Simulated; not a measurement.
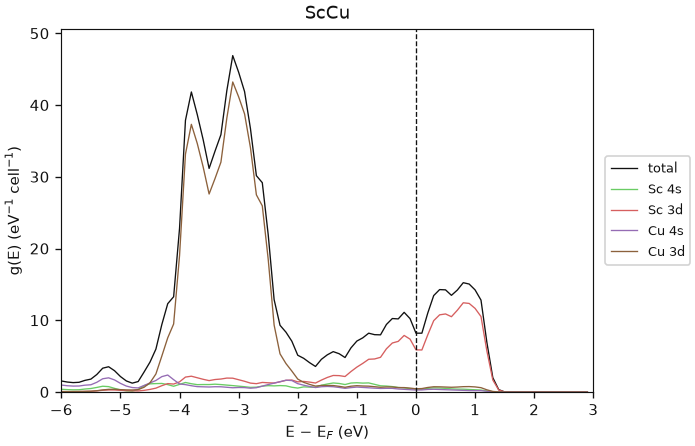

Density of states. Energies are counted from the Fermi level. The partial curves are projected on Löwdin-orthogonalised atomic shells.

Structure: ScCu, space group P1, 12 atoms in the cell.

Level of theory: DFT PBE, scalar-relativistic, plane waves, PAW, no spin polarisation, 7×6×6 k mesh, Gaussian smearing of 0.1 eV.

What is the density of states at the Fermi level?

Answer. It is a metal. The density of states at the Fermi level is about 9.8 per eV and cell (mean within 0.25 eV), or 0.81 per atom.

Where is the centre of the Cu 3d band?

Answer. Over the range shown, the centre of the Cu 3d weight lies 3.2 eV below the Fermi level, and the shell is essentially full.

The PBE single point behind this (12 atoms in its input) took 2.4 min (wall time) on 4 threads of Intel Xeon Platinum 8259CL (Skylake/Cascade Lake), with a peak memory of 2.2 GiB. The host was shared with other jobs. The program was a development build.
